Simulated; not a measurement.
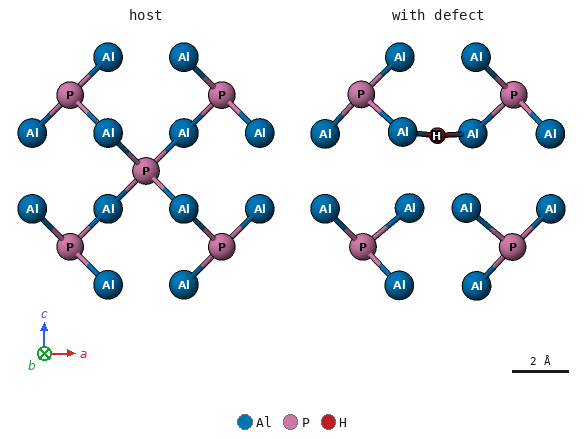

Left: perfect AlP. Right: the same region with one point defect, after relaxing the atoms in a supercell of 64 sites. Style: ball-and-stick. Shown: the atoms within 4.6 Å of one point, in a slice 5.0 Å thick across the line of sight, along the b axis.

The calculation used DFT, PBEsol, PAW, plane waves. (plane-wave cutoff 420 eV; k-point mesh 1 × 1 × 1; mesh shifted by (0.25, 0.25, 0.25); collinear spin) Fermi-Dirac smearing of 0.01 eV. A uniform background neutralises the charged cell. The axes drawn are those of the host's conventional cell.

### Which defect is it?

A phosphorus atom is replaced by hydrogen.

The charge state of the cell is −1.

### What does the relaxation do around it?

In the host the P atom has 4 Al at 2.37 Å; the H atom ends with 2 Al at 1.78 to 1.79 Å. Of the host's atoms, an aluminium atom moves furthest from its site, by 0.49 Å. The H atom itself moves 1.28 Å from where it was put. The cell's net moment is 1.00 μB.

Limits of the set-up: the cell is charged, on a uniform background, and energies carry no finite-size correction.

The PBEsol relaxation behind this (64 atoms in its input) took 30 s of wall time on one NVIDIA GB300 GPU, with 8 threads of Arm Neoverse V2. Command: `dft run in.yaml --threads 8 --pin off --max-ram 118750MiB --runs-dir r --events-out ev --progress --plain --backend cuda --devices 0,`. The machine was shared, and the program was a development build.
